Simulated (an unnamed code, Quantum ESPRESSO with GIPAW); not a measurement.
# ¹⁷O NMR of amorphous B₂Si₁₂O₂₇, atom by atom

Amorphous boron-doped silica of composition B₂Si₁₂O₂₇, as a cell of 41 atoms that classical molecular dynamics quenched from the melt and PBE relaxed. Each point is one O atom, with its shielding from a GIPAW calculation (PBE, Quantum ESPRESSO), turned into a shift against liquid water by a line through measured crystals, and its coupling from the field gradient by the unnamed code.

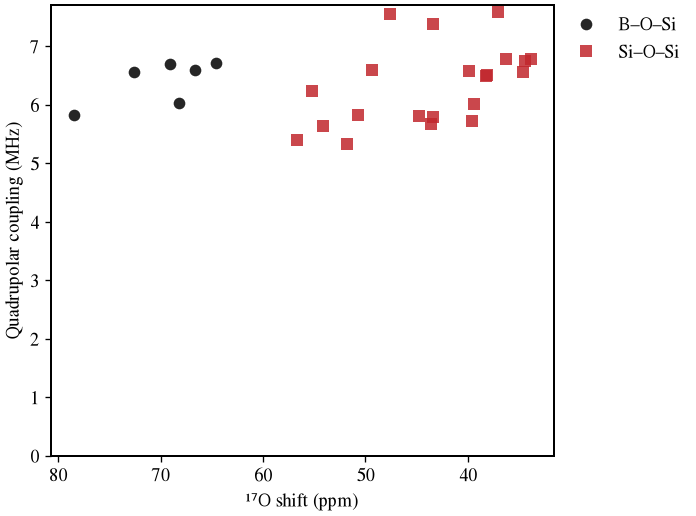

Oxygens in B–O–Si bridges average 69.9 ppm and oxygens in Si–O–Si bridges 43.4 ppm. The two don't overlap on this axis. Computed so, ¹⁷O couplings come out about 10 to 20 % above those measured in silica. The cell is small and was cooled many orders of magnitude faster than a real melt, so the shares of the kinds of atom aren't those of the real glass; how the kinds differ is what it shows.

Wall times in the study that this comes from, which may hold more runs than are used here (PBE, Si12B2O27, 41 atoms), on shared hosts:

| program | run | k-mesh | cutoff | hardware | wall time |
| --- | --- | --- | --- | --- | --- |
| unnamed code | cell relaxation | 2×2×2 | 420 eV | 4 threads of Arm Neoverse V2 | 2 min |
| unnamed code | SCF and fields at the nuclei | 2×2×2 | 420 eV | 4 threads of Arm Neoverse V2 | 20 s |

Each time is that of one step. Some steps read the files of earlier runs, which need not all be listed here.

[This study's Quantum ESPRESSO runs used a patched development version (8.0dev).]
